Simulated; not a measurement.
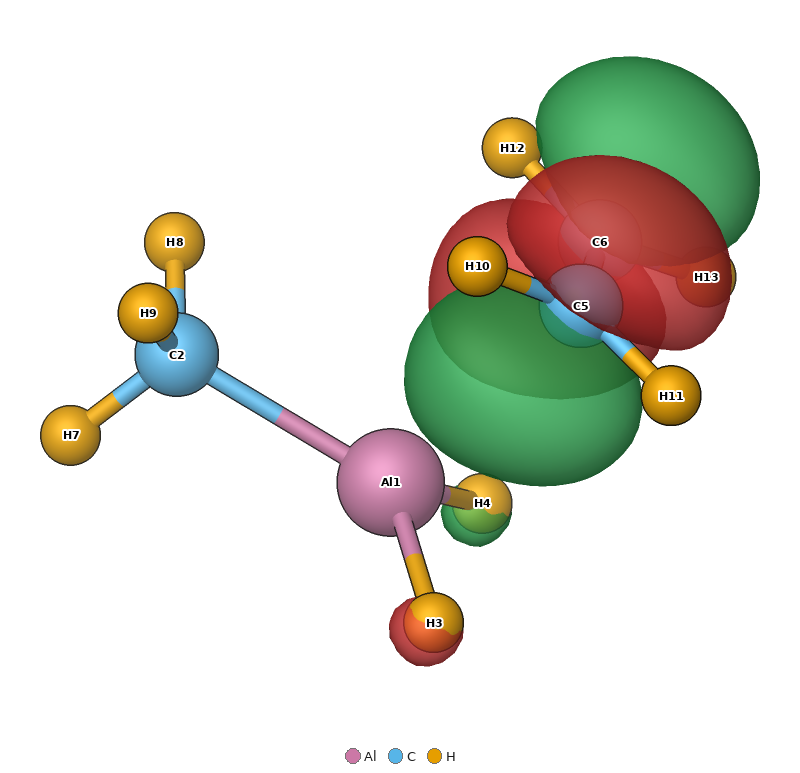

Figure. CH₅Al···C₂H₄. The LUMO at ±0.15 Å⁻³ᐟ² (green and red are the two phases), seen at a tilt.

The reactant side of a reaction path; geometry: PBE0-D4/def2-TZVP.

Level of theory: RKS PBE0-D4/def2-TZVPP.

The calculation's input:

```
crystal:
  periodic: [false, false, false]
  atoms:
    - {symbol: Al, position_ang: [-0.769063, -0.743286, 0.339930]}
    - {symbol: C, position_ang: [1.021533, -1.398623, 0.816367]}
    - {symbol: H, position_ang: [-1.509277, -1.351125, -0.940424]}
    - {symbol: H, position_ang: [-1.698842, -0.094364, 1.466407]}
    - {symbol: C, position_ang: [-0.188022, 1.056867, -1.329799]}
    - {symbol: C, position_ang: [-0.220964, 1.671194, -0.142155]}
    - {symbol: H, position_ang: [0.941711, -2.389665, 1.277457]}
    - {symbol: H, position_ang: [1.530837, -0.757218, 1.541874]}
    - {symbol: H, position_ang: [1.677402, -1.512687, -0.052260]}
    - {symbol: H, position_ang: [0.700655, 0.539934, -1.677120]}
    - {symbol: H, position_ang: [-1.032443, 1.084084, -2.007617]}
    - {symbol: H, position_ang: [0.640275, 1.674892, 0.518044]}
    - {symbol: H, position_ang: [-1.093904, 2.220098, 0.189199]}
basis:
  gaussian: {orbitals: def2-TZVPP}
hamiltonian: {xc: pbe0, dispersion: d4}
output: {orbitals: {seedname: orbitals}}
```

Run with:

```sh
dft run in.yaml --threads 4 --pin off --events-out ev --progress --plain --max-ram 9574MiB
```

### What is the character of this orbital?

Its weight (Hirshfeld) is mainly on C5 (about 35 %) and C6 (about 35 %); π-antibonding (π*) across C5–C6. Its energy is −1.21 eV.

A run of the PBE0-D4/def2-TZVPP calculation behind this (13 atoms in its input) took 2.9 s of wall time on 4 threads of Arm Neoverse V2. The host was shared, so the time is rough. The program was a development build.
